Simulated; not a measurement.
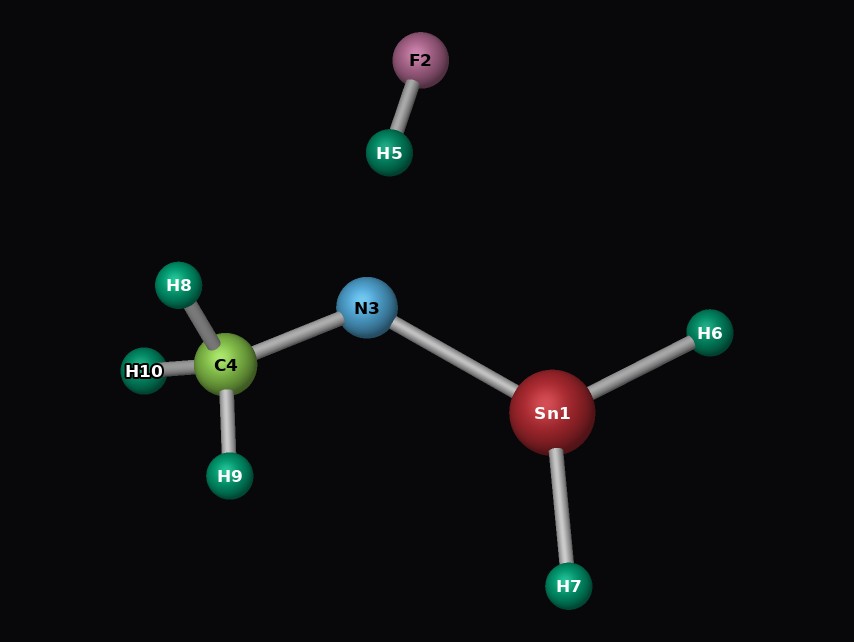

The atoms are numbered. The computed structure is the end point of a PBE0-D4/def2-TZVP optimisation.

Estimate the angles N3–Sn1–H6, N3–Sn1–H7, Sn1–N3–C4, N3–C4–H9, N3–C4–H8.

```
    angle  degrees
N3–Sn1–H6    119.1
N3–Sn1–H7    123.2
Sn1–N3–C4    124.0
 N3–C4–H9    115.8
 N3–C4–H8    109.5
```

The PBE0-D4/def2-TZVP run behind this (10 atoms in its input) needed 40 s (wall time) on 4 threads of Arm Neoverse V2. The host was shared, and the program was a development build.
